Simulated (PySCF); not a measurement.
**WSCl2: single-point calculation**

The run: single-point calculation of WSCl2. Method and program: RKS-r2-scan/lanl2dz (PySCF 2.14.0).

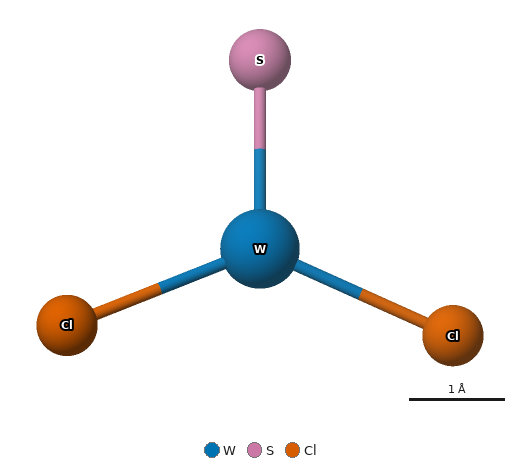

Fig. 1: The input geometry (ball-and-stick view, seen at a tilt). Sticks mark near contacts.

Input file
```python
from pyscf import gto, dft

mol = gto.M(
    atom='W 0.0062 0.0108 0; S -1.0368 -1.7958 0; Cl 2.2264 -0.2291 0; Cl -1.3117 1.8136 0',
    basis='lanl2dz',
    ecp={'W': 'lanl2dz', 'S': 'lanl2dz', 'Cl': 'lanl2dz'},
    charge=0,
    spin=0,
    verbose=4,
)
mf = dft.RKS(mol, xc='r2-scan')
mf.level_shift = 0.3
mf.kernel()
mf.dip_moment()
print('orbital energies (hartree):', mf.mo_energy[..., max(0, mol.nelec[1]-3):mol.nelec[0]+3].round(4))
```

Hardware: 1 CPU thread, shared host.

Command:
```bash
OMP_NUM_THREADS=1 python input.py
```

What the program printed
```
PySCF version 2.14.0

[INPUT] verbose = 4
[INPUT] num. atoms = 4
[INPUT] num. electrons = 34
[INPUT] charge = 0
[INPUT] spin (= nelec alpha-beta = 2S) = 0
[INPUT] symmetry False subgroup None
[INPUT] Mole.unit = angstrom
[INPUT] Symbol           X                Y                Z      unit          X                Y                Z       unit  Magmom
[INPUT]  1 W      0.006200000000   0.010800000000   0.000000000000 AA    0.011716301972   0.020409042145   0.000000000000 Bohr   0.0
[INPUT]  2 S     -1.036800000000  -1.795800000000   0.000000000000 AA   -1.959268045949  -3.393570174494   0.000000000000 Bohr   0.0
[INPUT]  3 Cl     2.226400000000  -0.229100000000   0.000000000000 AA    4.207286243732  -0.432936255138   0.000000000000 Bohr   0.0
[INPUT]  4 Cl    -1.311700000000   1.813600000000   0.000000000000 AA   -2.478753757592   3.427207299511   0.000000000000 Bohr   0.0

nuclear repulsion = 86.3805415510342
number of shells = 19
number of NR pGTOs = 74
number of NR cGTOs = 46
basis = lanl2dz
ecp = {'W': 'lanl2dz', 'S': 'lanl2dz', 'Cl': 'lanl2dz'}

******** <class 'pyscf.dft.rks.RKS'> ********
method = RKS
initial guess = minao
damping factor = 0
level_shift factor = 0.3
DIIS = <class 'pyscf.scf.diis.CDIIS'>
diis_start_cycle = 1
diis_space = 8
diis_damp = 0
SCF conv_tol = 1e-09
SCF conv_tol_grad = None
SCF max_cycles = 50
direct_scf = True
direct_scf_tol = 1e-13
XC library pyscf.dft.libxc version 7.0.0
    S. Lehtola, C. Steigemann, M. J.T. Oliveira, and M. A.L. Marques.,  SoftwareX 7, 1–5 (2018)
XC functionals = r2-scan
KeyError: "LibXCFunctional: name 'R2' not found."
```

Outcome

| quantity | value |
| --- | --- |
| outcome | refused by the program |

Diagnosis

Some settings of this run were drawn to be unusual or wrong. The program refused the input: “"LibXCFunctional: name 'R2' not found."”

The PySCF run behind this (4 atoms in its input) lasted 0.9 s of wall time on one thread of Arm Neoverse N1. The machine was shared with other jobs, which can slow a run.
